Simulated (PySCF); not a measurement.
**Run report: CH6AlNO, polarizability calculation**

The run: polarizability calculation of CH6AlNO, SMILES [CH3][Al]([NH2])[OH]. Method and program: HF/6-31G*, RHF (PySCF 2.14.0).

The run did not end well. The geometry comes from this level: PBE0-D4/def2-TZVP.

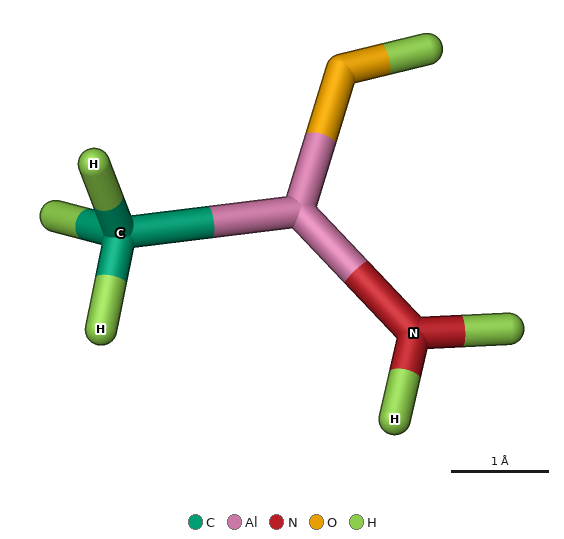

**Figure 1.** The input geometry (stick view, seen at a tilt). Sticks mark near contacts. Bond lengths as drawn: Al–C 1.94 Å, Al–N 1.77 Å, Al–O 1.70 Å, C–H 1.09 Å, H–N 1.01 Å and H–O 0.95 Å.

## The input (input.py)
```python
# [CH3][Al]([NH2])[OH]
import numpy
from pyscf import gto
from pyscf.prop.polarizability import rhf

molecule = gto.M(
    atom='''
C     -2.374063     2.001976    -0.150989
Al     0.680490    -0.022299    -0.290829
N      0.940139    -2.935501     1.335658
O      3.147906     1.079978    -2.030322
H     -3.076096     2.412991    -2.050920
H     -2.011991     3.824050     0.755701
H     -3.889056     1.068829     0.897053
H     -0.453156    -3.686478     2.392015
H      2.459101    -4.079919     1.359658
H      4.733575     0.239428    -2.211169
''',
    max_memory=40,
    verbose=4,
    charge=0,
    basis='6-31g*',
    unit='bohr',
)

mf = molecule.RHF()
mf.max_cycle = 60
mf.direct_scf_tol = 1e-05
mf.conv_tol = 1e-08
mf.kernel()

energy = mf.e_tot
print('E(%s) = %.9f' % ('HF', energy))
pol = rhf.Polarizability(mf)
alpha = pol.polarizability()
print('isotropic polarizability %.4f bohr^3' % (numpy.trace(alpha) / 3))
alpha_w = pol.polarizability_with_freq(freq=0.0774)
beta = pol.hyper_polarizability()
```

Machine: 1 thread of Arm Neoverse V1, 24 GiB of memory available, shared host.

Command:
```bash
OMP_NUM_THREADS=1 python input.py
```

## Output
```
PySCF version 2.14.0

[INPUT] num. atoms = 10
[INPUT] num. electrons = 40
[INPUT] charge = 0
[INPUT] spin (= nelec alpha-beta = 2S) = 0
[INPUT] symmetry False subgroup None
[INPUT] Mole.unit = bohr
[INPUT] Symbol           X                Y                Z      unit          X                Y                Z       unit  Magmom
[INPUT]  1 C     -1.256300036888   1.059400076009  -0.079899937900 AA   -2.374063000000   2.001976000000  -0.150989000000 Bohr   0.0
[INPUT]  2 Al     0.360099800259  -0.011800122626  -0.153900079075 AA    0.680490000000  -0.022299000000  -0.290829000000 Bohr   0.0
[INPUT]  3 N      0.497500133897  -1.553400231833   0.706799775183 AA    0.940139000000  -2.935501000000   1.335658000000 Bohr   0.0
[INPUT]  4 O      1.665800117318   0.571499745895  -1.074400133230 AA    3.147906000000   1.079978000000  -2.030322000000 Bohr   0.0
[INPUT]  5 H     -1.627799901802   1.276899847355  -1.085300125420 AA   -3.076096000000   2.412991000000  -2.050920000000 Bohr   0.0
[INPUT]  6 H     -1.064699785776   2.023600113419   0.399899747469 AA   -2.011991000000   3.824050000000   0.755701000000 Bohr   0.0
[INPUT]  7 H     -2.057999807192   0.565599949170   0.474700004587 AA   -3.889056000000   1.068829000000   0.897053000000 Bohr   0.0
[INPUT]  8 H     -0.239799828192  -1.950800146158   1.265799826179 AA   -0.453156000000  -3.686478000000   2.392015000000 Bohr   0.0
[INPUT]  9 H      1.301300208551  -2.159000157200   0.719500028245 AA    2.459101000000  -4.079919000000   1.359658000000 Bohr   0.0
[INPUT] 10 H      2.504900016181   0.126699841256  -1.170100244293 AA    4.733575000000   0.239428000000  -2.211169000000 Bohr   0.0

nuclear repulsion = 157.80607401981
number of shells = 38
number of NR pGTOs = 156
number of NR cGTOs = 72
basis = 6-31g*
ecp = {}

******** <class 'pyscf.scf.hf.RHF'> ********
method = RHF
initial guess = minao
damping factor = 0
level_shift factor = 0
DIIS = <class 'pyscf.scf.diis.CDIIS'>
diis_start_cycle = 1
diis_space = 8
diis_damp = 0
SCF conv_tol = 1e-08
SCF conv_tol_grad = None
SCF max_cycles = 60
direct_scf = True
direct_scf_tol = 1e-05
Set gradient conv threshold to 0.0001
Initial guess from minao.
init E= -412.701940726177
  HOMO = -0.309325460501754  LUMO = 0.0104425380141482  gap/eV = 8.70133
cycle= 1 E= -412.576346125677  delta_E= 0.126  |g|= 0.601  |ddm|= 2.51
  HOMO = -0.349604573193429  LUMO = 0.132658729100126  gap/eV = 13.12305
cycle= 2 E= -412.639697161413  delta_E= -0.0634  |g|= 0.347  |ddm|= 0.616
  HOMO = -0.391558130311082  LUMO = 0.124477571101597  gap/eV = 14.04205
cycle= 3 E= -412.662603953497  delta_E= -0.0229  |g|= 0.0491  |ddm|= 0.232
  HOMO = -0.391847322884718  LUMO = 0.12555435950897  gap/eV = 14.07922
cycle= 4 E= -412.663413806076  delta_E= -0.00081  |g|= 0.00994  |ddm|= 0.073
  HOMO = -0.388517076489883  LUMO = 0.126033694709574  gap/eV = 14.00164
cycle= 5 E= -412.663774524622  delta_E= -0.000361  |g|= 0.00407  |ddm|= 0.0157
  HOMO = -0.389763941574748  LUMO = 0.125800135887113  gap/eV = 14.02921
cycle= 6 E= -412.664351452032  delta_E= -0.000577  |g|= 0.00219  |ddm|= 0.0057
  HOMO = -0.389748735401763  LUMO = 0.125777246890767  gap/eV = 14.02818
cycle= 7 E= -412.664703389004  delta_E= -0.000352  |g|= 0.00332  |ddm|= 0.00385
  HOMO = -0.389742639374012  LUMO = 0.125793231063386  gap/eV = 14.02845
cycle= 8 E= -412.663634498593  delta_E= 0.00107  |g|= 0.00264  |ddm|= 0.00166
  HOMO = -0.389716292624581  LUMO = 0.125572670035568  gap/eV = 14.02173
cycle= 9 E= -412.663587094224  delta_E= 4.74e-05  |g|= 0.00216  |ddm|= 0.0022
  HOMO = -0.389705420762453  LUMO = 0.125536086727158  gap/eV = 14.02044
cycle= 10 E= -412.663446502345  delta_E= 0.000141  |g|= 0.00232  |ddm|= 0.00145
  HOMO = -0.389732989558123  LUMO = 0.125514539253507  gap/eV = 14.02060
[... cycles 11 to 50 left out ...]
cycle= 51 E= -412.661726670296  delta_E= 0.000181  |g|= 0.00191  |ddm|= 0.000934
  HOMO = -0.389612401363424  LUMO = 0.12505788058811  gap/eV = 14.00489
cycle= 52 E= -412.662015321317  delta_E= -0.000289  |g|= 0.00187  |ddm|= 0.000756
  HOMO = -0.389623309158847  LUMO = 0.124972826155636  gap/eV = 14.00287
cycle= 53 E= -412.662343646817  delta_E= -0.000328  |g|= 0.0019  |ddm|= 0.00116
  HOMO = -0.38960808176124  LUMO = 0.124946821974524  gap/eV = 14.00175
cycle= 54 E= -412.662065705015  delta_E= 0.000278  |g|= 0.00176  |ddm|= 0.000912
  HOMO = -0.389598315278523  LUMO = 0.125013719167483  gap/eV = 14.00331
cycle= 55 E= -412.661963729404  delta_E= 0.000102  |g|= 0.00166  |ddm|= 0.00119
  HOMO = -0.389580947083179  LUMO = 0.125016930305219  gap/eV = 14.00292
cycle= 56 E= -412.661553343107  delta_E= 0.00041  |g|= 0.00173  |ddm|= 0.00276
  HOMO = -0.389561407541507  LUMO = 0.125087760175863  gap/eV = 14.00432
cycle= 57 E= -412.661475458461  delta_E= 7.79e-05  |g|= 0.00264  |ddm|= 0.00162
  HOMO = -0.389567956747589  LUMO = 0.125220110893314  gap/eV = 14.00810
cycle= 58 E= -412.661721227258  delta_E= -0.000246  |g|= 0.00304  |ddm|= 0.00331
  HOMO = -0.389570197087895  LUMO = 0.124983964166478  gap/eV = 14.00173
cycle= 59 E= -412.661680631113  delta_E= 4.06e-05  |g|= 0.00291  |ddm|= 0.00256
  HOMO = -0.389554810701842  LUMO = 0.124922811041007  gap/eV = 13.99965
cycle= 60 E= -412.661659918924  delta_E= 2.07e-05  |g|= 0.00249  |ddm|= 0.00172
```

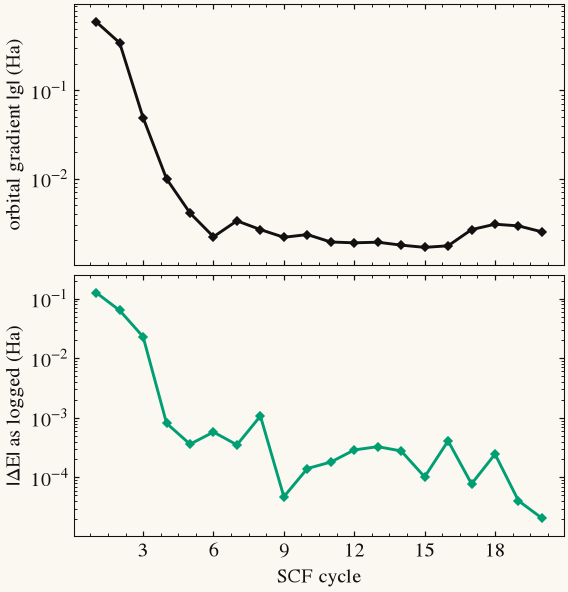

**Figure 2.** Convergence of the self-consistent field: orbital gradient |g| and size of the energy change against the SCF cycle. All cycles printed in the log are drawn one after another.

```
SCF not converged.
SCF energy = -412.661659918924
E(HF) = -412.661659919
RuntimeError: Krylov solver failed to converge.
```

## What the run reported

| quantity | value |
| --- | --- |
| outcome | ended with an error |
| total energy | −412.661660 hartree |
| basis functions | 72 |
| HOMO | −10.60 eV |
| LUMO | 3.40 eV |
| dipole moment | 2.17 D |
| wall time | 9 s |
| peak memory | 0.12 GiB |

The run ended with an error: “RuntimeError”
